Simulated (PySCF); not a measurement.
Geometry relaxation, with input and output: C2HAlF (charge +1)

System: C2HAlF, charge +1.
Method: PBE0-D3(BJ)/def2-SVP geometry optimisation, gas phase (PySCF 2.14.0).

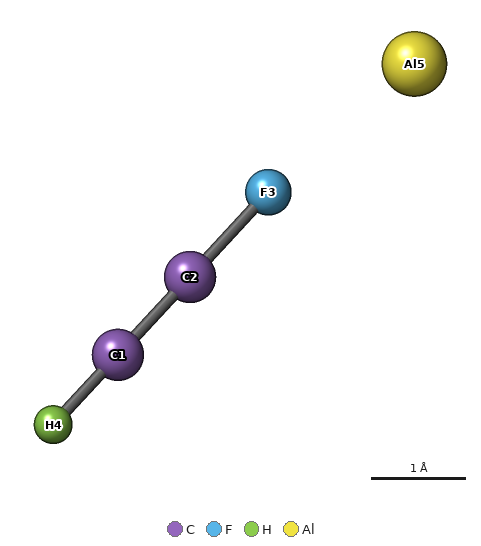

**Figure 1.** The structure as given in the input (ball-and-stick view, seen at an oblique angle; atoms are numbered from 1 in the order of the input). Sticks mark near contacts. Bond lengths as drawn: C–C 1.20 Å, C–F 1.30 Å and C–H 1.08 Å.

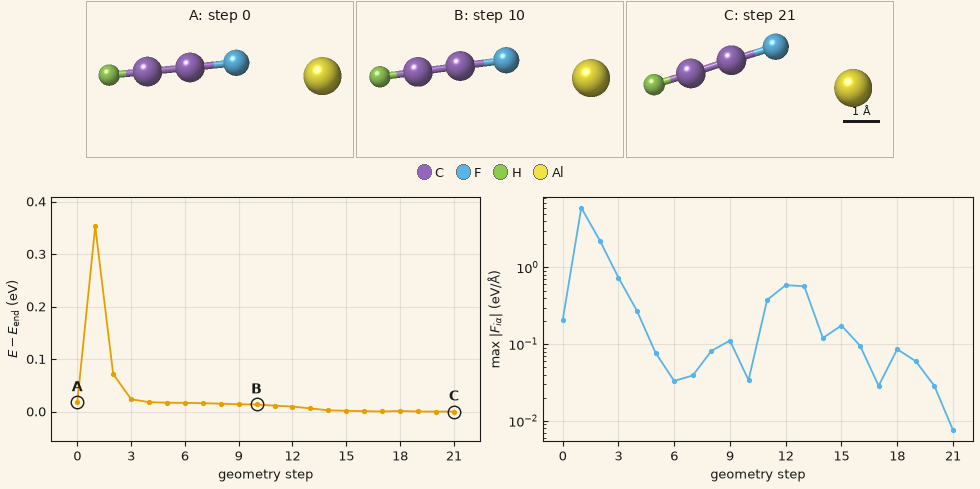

**Figure 2.** Frames of the relaxation (ball-and-stick view, seen on its broad side) above the curves, on which the letters mark them (steps are counted from 0).

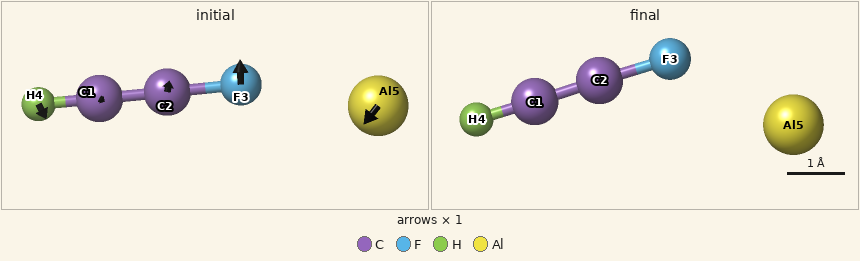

**Figure 3.** Before (left) and after (right) the relaxation, at one scale (ball-and-stick view, seen on its broad side). The black arrows give the displacements, at true length. F3 moves most after the best rigid fit: 0.45 Å. By element the largest moves are F 0.45 Å, Al 0.42 Å, H 0.30 Å, C 0.21 Å. After 21 geometry steps the energy has fallen by 0.018 eV. Largest force component: 0.21 eV/Å at the start, 0.0076 eV/Å at the end. (Atoms are counted from 1 in the order of the input.)

These pictures come from the run below.

**Input file**
```
{"job": {"xc": "PBE0", "basis": "def2-SVP", "d3": "d3bj", "grid": 1, "kind": "geom"}, "charge": 1, "multiplicity": 1}
C     -0.680447    -0.057805     0.121140
C      0.414682    -0.001277    -0.372588
F      1.599936     0.064307    -0.914043
H     -1.664601    -0.106812     0.561966
Al     3.995157    -0.111067    -1.413381
```

The first line tells a small driver script what to run in PySCF; the rest is the geometry in Å.

Run as:
```bash
OMP_NUM_THREADS=1 python <driver script> task.json out
```

**Output**
```
step   0  E = -418.17147621  max force = 0.003990
step   1  E = -418.15915859  max force = 0.116353
step   2  E = -418.16949368  max force = 0.043518
step   3  E = -418.17125888  max force = 0.014333
step   4  E = -418.17146472  max force = 0.005258
step   5  E = -418.17150359  max force = 0.001498
step   6  E = -418.17151473  max force = 0.000646
step   7  E = -418.17153953  max force = 0.000760
step   8  E = -418.17157157  max force = 0.001586
step   9  E = -418.17161400  max force = 0.002167
step  10  E = -418.17162919  max force = 0.000662
step  11  E = -418.17171039  max force = 0.007336
step  12  E = -418.17177171  max force = 0.011432
step  13  E = -418.17190384  max force = 0.011042
step  14  E = -418.17203916  max force = 0.002339
step  15  E = -418.17206985  max force = 0.003403
step  16  E = -418.17209622  max force = 0.001860
step  17  E = -418.17211693  max force = 0.000558
step  18  E = -418.17208338  max force = 0.001673
step  19  E = -418.17211796  max force = 0.001165
step  20  E = -418.17212459  max force = 0.000556
step  21  E = -418.17212506  max force = 0.000148
optimisation converged
```

**Trajectory as extended XYZ (Å, eV, eV/Å), 22 frames, from step=0 to step=21**
```
5
Properties=species:S:1:pos:R:3:forces:R:3 step=0 energy=-11379.02546
C    -0.6804   -0.0578    0.1211    0.2052   0.0095  -0.0902
C     0.4147   -0.0013   -0.3726   -0.1481  -0.0031   0.0603
F     1.5999    0.0643   -0.9140   -0.1287  -0.0057   0.0560
H    -1.6646   -0.1068    0.5620    0.0884   0.0026  -0.0383
Al    3.9952   -0.1111   -1.4134   -0.0167  -0.0033   0.0122
5
Properties=species:S:1:pos:R:3:forces:R:3 step=1 energy=-11378.69028
C    -0.7033    0.0796   -0.1265   -5.9831   0.4144   1.3461
C     0.4122   -0.0122   -0.3504    4.5871  -0.3353  -0.9979
F     1.6199   -0.0727   -0.6649    3.0408  -0.1953  -0.7160
H    -1.7083    0.1376    0.1211   -1.6851   0.1246   0.3650
Al    4.0444   -0.3450   -0.9960    0.0403  -0.0084   0.0028
5
Properties=species:S:1:pos:R:3:forces:R:3 step=2 energy=-11378.97151
C    -0.6945   -0.0033    0.0250   -2.2378  -0.0270   0.8432
C     0.4180   -0.0120   -0.3529    1.7831   0.0322  -0.6899
F     1.6155    0.0044   -0.8074    1.0372  -0.0087  -0.3551
H    -1.6913   -0.0090    0.3885   -0.5998   0.0074   0.1991
Al    4.0171   -0.1927   -1.2700    0.0173  -0.0040   0.0027
5
Properties=species:S:1:pos:R:3:forces:R:3 step=3 energy=-11379.01955
C    -0.6836   -0.0416    0.0923   -0.7370  -0.0408   0.3371
C     0.4180   -0.0087   -0.3594    0.5920   0.0459  -0.2952
F     1.6049    0.0426   -0.8749    0.3285   0.0017  -0.1195
H    -1.6715   -0.0762    0.5068   -0.1814  -0.0038   0.0708
Al    3.9970   -0.1288   -1.3816   -0.0021  -0.0031   0.0067
5
Properties=species:S:1:pos:R:3:forces:R:3 step=4 energy=-11379.02515
C    -0.6800   -0.0523    0.1109   -0.2704  -0.0198   0.1325
C     0.4167   -0.0053   -0.3654    0.2051   0.0250  -0.1187
F     1.6003    0.0555   -0.8975    0.1299   0.0016  -0.0483
H    -1.6649   -0.0955    0.5405   -0.0564  -0.0034   0.0252
Al    3.9927   -0.1151   -1.4052   -0.0082  -0.0034   0.0094
5
Properties=species:S:1:pos:R:3:forces:R:3 step=5 energy=-11379.02621
C    -0.6823   -0.0516    0.1102    0.0488  -0.0065  -0.0056
C     0.4163   -0.0024   -0.3706   -0.0770   0.0071   0.0147
F     1.6022    0.0580   -0.9025    0.0342   0.0010  -0.0135
H    -1.6671   -0.0972    0.5439    0.0031   0.0019  -0.0054
Al    3.9956   -0.1193   -1.3978   -0.0091  -0.0034   0.0098
5
Properties=species:S:1:pos:R:3:forces:R:3 step=6 energy=-11379.02651
C    -0.6820   -0.0511    0.1089    0.0328  -0.0067   0.0004
C     0.4151    0.0000   -0.3747   -0.0332   0.0046   0.0037
F     1.6016    0.0604   -0.9066    0.0056   0.0024  -0.0064
H    -1.6658   -0.0983    0.5448    0.0036   0.0031  -0.0076
Al    3.9959   -0.1236   -1.3893   -0.0087  -0.0035   0.0099
5
Properties=species:S:1:pos:R:3:forces:R:3 step=7 energy=-11379.02719
C    -0.6805   -0.0505    0.1066   -0.0059  -0.0058   0.0124
C     0.4128    0.0054   -0.3840    0.0391  -0.0015  -0.0104
F     1.5993    0.0667   -0.9173   -0.0246   0.0071  -0.0051
H    -1.6619   -0.1010    0.5473   -0.0021   0.0041  -0.0071
Al    3.9951   -0.1333   -1.3696   -0.0065  -0.0039   0.0102
5
Properties=species:S:1:pos:R:3:forces:R:3 step=8 energy=-11379.02806
C    -0.6779   -0.0502    0.1045   -0.0310  -0.0029   0.0156
C     0.4103    0.0122   -0.3961    0.0816  -0.0098  -0.0096
F     1.5957    0.0756   -0.9325   -0.0427   0.0133  -0.0109
H    -1.6564   -0.1045    0.5510   -0.0049   0.0041  -0.0057
Al    3.9930   -0.1458   -1.3438   -0.0029  -0.0047   0.0106
5
Properties=species:S:1:pos:R:3:forces:R:3 step=9 energy=-11379.02921
C    -0.6733   -0.0504    0.1024   -0.0563   0.0018   0.0154
C     0.4076    0.0211   -0.4120    0.1114  -0.0200  -0.0009
F     1.5900    0.0886   -0.9547   -0.0492   0.0214  -0.0237
H    -1.6479   -0.1097    0.5566   -0.0079   0.0027  -0.0020
Al    3.9884   -0.1623   -1.3093    0.0019  -0.0059   0.0113
5
Properties=species:S:1:pos:R:3:forces:R:3 step=10 energy=-11379.02962
C    -0.6724   -0.0507    0.1025    0.0008   0.0062  -0.0128
C     0.4085    0.0215   -0.4132    0.0180  -0.0211   0.0340
F     1.5881    0.0919   -0.9603   -0.0214   0.0205  -0.0319
H    -1.6471   -0.1101    0.5569   -0.0003   0.0006  -0.0010
Al    3.9876   -0.1653   -1.3028    0.0029  -0.0063   0.0116
5
Properties=species:S:1:pos:R:3:forces:R:3 step=11 energy=-11379.03183
C    -0.6615   -0.0531    0.1011    0.2049   0.0210  -0.1115
C     0.4134    0.0290   -0.4307   -0.3773  -0.0156   0.1626
F     1.5685    0.1255   -1.0177    0.1292   0.0164  -0.0748
H    -1.6317   -0.1185    0.5659    0.0345  -0.0129   0.0099
Al    3.9760   -0.1956   -1.2355    0.0086  -0.0088   0.0137
5
Properties=species:S:1:pos:R:3:forces:R:3 step=12 energy=-11379.03350
C    -0.6449   -0.0556    0.0974    0.3159   0.0268  -0.1614
C     0.4177    0.0424   -0.4588   -0.5878  -0.0092   0.2240
F     1.5445    0.1683   -1.0901    0.2008   0.0124  -0.0884
H    -1.6035   -0.1351    0.5845    0.0551  -0.0203   0.0140
Al    3.9510   -0.2327   -1.1498    0.0160  -0.0097   0.0117
5
Properties=species:S:1:pos:R:3:forces:R:3 step=13 energy=-11379.03710
C    -0.6187   -0.0589    0.0906    0.3009   0.0169  -0.1388
C     0.4211    0.0642   -0.5020   -0.5678   0.0089   0.1806
F     1.5143    0.2245   -1.1833    0.1972   0.0019  -0.0575
H    -1.5536   -0.1642    0.6167    0.0482  -0.0195   0.0114
Al    3.9017   -0.2783   -1.0389    0.0214  -0.0082   0.0043
5
Properties=species:S:1:pos:R:3:forces:R:3 step=14 energy=-11379.04078
C    -0.5980   -0.0613    0.0833    0.0693  -0.0295   0.0273
C     0.4153    0.0879   -0.5425   -0.1203   0.0555  -0.0652
F     1.4939    0.2678   -1.2483    0.0376  -0.0184   0.0439
H    -1.5029   -0.1979    0.6513   -0.0021  -0.0035  -0.0027
Al    3.8566   -0.3092   -0.9607    0.0154  -0.0040  -0.0033
5
Properties=species:S:1:pos:R:3:forces:R:3 step=15 energy=-11379.04162
C    -0.6109   -0.0607    0.0847   -0.0737  -0.0516   0.1166
C     0.4036    0.0885   -0.5359    0.1750   0.0510  -0.1570
F     1.5047    0.2524   -1.2141   -0.0809  -0.0022   0.0486
H    -1.5165   -0.1992    0.6503   -0.0263   0.0075  -0.0109
Al    3.8838   -0.2937   -1.0020    0.0058  -0.0047   0.0028
5
Properties=species:S:1:pos:R:3:forces:R:3 step=16 energy=-11379.04233
C    -0.6021   -0.0642    0.0846   -0.0219  -0.0392   0.0748
C     0.4034    0.0968   -0.5487    0.0842   0.0329  -0.0956
F     1.4973    0.2692   -1.2351   -0.0525   0.0015   0.0369
H    -1.5014   -0.2113    0.6585   -0.0173   0.0088  -0.0160
Al    3.8676   -0.3032   -0.9762    0.0076  -0.0039  -0.0001
5
Properties=species:S:1:pos:R:3:forces:R:3 step=17 energy=-11379.04290
C    -0.5930   -0.0711    0.0870    0.0264  -0.0127   0.0100
C     0.4026    0.1056   -0.5592   -0.0287   0.0000  -0.0021
F     1.4904    0.2879   -1.2498   -0.0010   0.0115   0.0052
H    -1.4898   -0.2261    0.6631   -0.0054   0.0046  -0.0111
Al    3.8545   -0.3090   -0.9580    0.0087  -0.0033  -0.0021
5
Properties=species:S:1:pos:R:3:forces:R:3 step=18 energy=-11379.04198
C    -0.5803   -0.0912    0.0988    0.0507  -0.0149   0.0120
C     0.3995    0.1154   -0.5632   -0.0860   0.0146  -0.0164
F     1.4596    0.3370   -1.2828    0.0542  -0.0146   0.0333
H    -1.4593   -0.2754    0.6939    0.0028   0.0080  -0.0193
Al    3.8453   -0.2984   -0.9636   -0.0217   0.0070  -0.0096
5
Properties=species:S:1:pos:R:3:forces:R:3 step=19 energy=-11379.04292
C    -0.5858   -0.0833    0.0939    0.0346  -0.0052  -0.0021
C     0.4001    0.1116   -0.5622   -0.0599  -0.0005   0.0074
F     1.4755    0.3145   -1.2651    0.0296   0.0007   0.0126
H    -1.4755   -0.2527    0.6773    0.0021   0.0031  -0.0118
Al    3.8504   -0.3028   -0.9608   -0.0064   0.0019  -0.0060
5
Properties=species:S:1:pos:R:3:forces:R:3 step=20 energy=-11379.04311
C    -0.5870   -0.0850    0.0948    0.0056   0.0057  -0.0103
C     0.3984    0.1111   -0.5615   -0.0286  -0.0099   0.0204
F     1.4800    0.3104   -1.2555    0.0266   0.0078  -0.0052
H    -1.4817   -0.2499    0.6711   -0.0002  -0.0042  -0.0008
Al    3.8551   -0.2993   -0.9658   -0.0034   0.0005  -0.0041
5
Properties=species:S:1:pos:R:3:forces:R:3 step=21 energy=-11379.04312
C    -0.5902   -0.0852    0.0950    0.0006   0.0040  -0.0053
C     0.3980    0.1082   -0.5576   -0.0032  -0.0030   0.0051
F     1.4825    0.3063   -1.2484    0.0076   0.0034   0.0041
H    -1.4871   -0.2480    0.6686   -0.0004  -0.0049  -0.0006
Al    3.8615   -0.2939   -0.9745   -0.0046   0.0005  -0.0032
```

**Results in brief**

```csv
quantity,value
outcome,converged
total energy,−418.172125 hartree
point group,Cs
hardware,"1 CPU thread, shared host"
wall time,22 s
peak memory,0.4 GiB
```

Hardware: one thread of Arm Neoverse V1. The machine was shared with other jobs.
